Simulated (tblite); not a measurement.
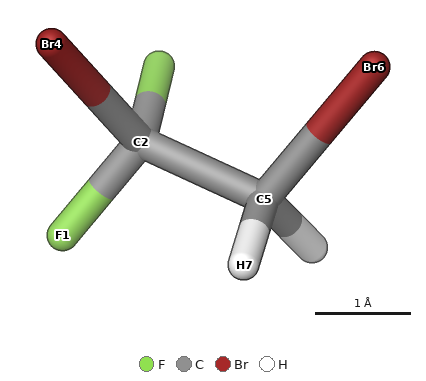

Figure 1. The structure as given in the input (stick view, seen at a tilt; atoms are numbered from 1 in the order of the input).

**Frequency calculation of C2H2Br2F2**

- system: C2H2Br2F2 (1,2-dibromo-1,1-difluoroethane)
- method: GFN2-xTB harmonic vibrations, gas phase (tblite 0.8.0)

## The input
```
{"job": {"kind": "ir", "xc": "GFN2-xTB", "basis": "xTB"}, "charge": 0, "multiplicity": 1}
F      1.372584    -1.109780    -0.461195
C      0.727370    -0.064318     0.085982
F      1.059734    -0.051501     1.380413
Br     1.424306     1.569965    -0.743414
C     -0.765533    -0.220783    -0.119577
Br    -1.707776     1.307174     0.587281
H     -0.981748    -0.298938    -1.185422
H     -1.110823    -1.112994     0.406802
```

The first line tells a small driver script what to run in tblite; the rest is the geometry in Å.

Machine: 1 CPU thread, shared host.

Run as:
```bash
OMP_NUM_THREADS=1 python <driver script> task.json out
```

## Log
```
mode    cm-1     km/mol
  1      58.2      4.28
  2     104.3      3.54
  3     244.0      4.90
  4     268.4      5.11
  5     281.7     26.48
  6     344.1     10.83
  7     502.0     25.25
  8     551.9      8.57
  9     683.9     40.52
 10     855.5     18.54
 11     942.7     88.43
 12    1036.7    179.77
 13    1114.3     54.15
 14    1163.4    120.17
 15    1221.6      2.98
 16    1402.0     17.52
 17    2982.9      2.11
 18    3001.1      5.34
ZPE 100.240  H(298)-E 120.788  G(298)-E 12.611 kJ/mol  S 362.83 J/(mol K)
```

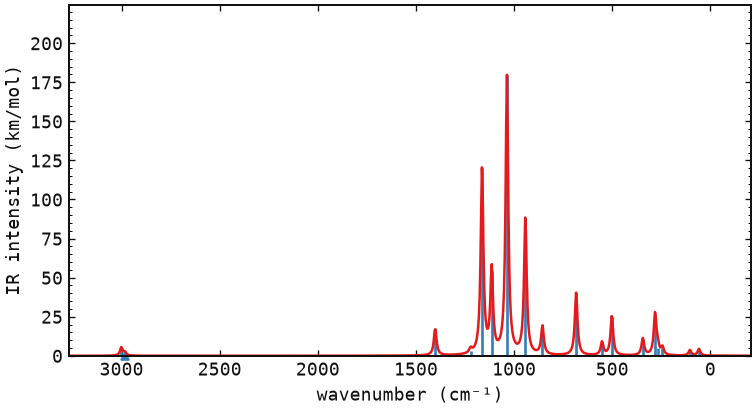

Figure 2. Harmonic infrared spectrum, unscaled: sticks (degenerate modes added up, dark ones marked on the axis) with a Lorentzian envelope of 16 cm⁻¹ full width, scaled to the tallest stick. 18 modes from 58 to 3001 cm⁻¹, none imaginary. The strongest line is at 1037 cm⁻¹ (180 km/mol).

## Results in brief

- outcome: converged
- total energy: −623.7168 eV
- zero-point energy: 23.9580 kcal/mol
- peak memory: 0.19 GiB

Cost: a run of the GFN2-xTB harmonic vibrations calculation behind this (8 atoms in its input) took 0.23 s of wall time on one thread of Arm Neoverse V1. The machine was shared, so the time is rough.
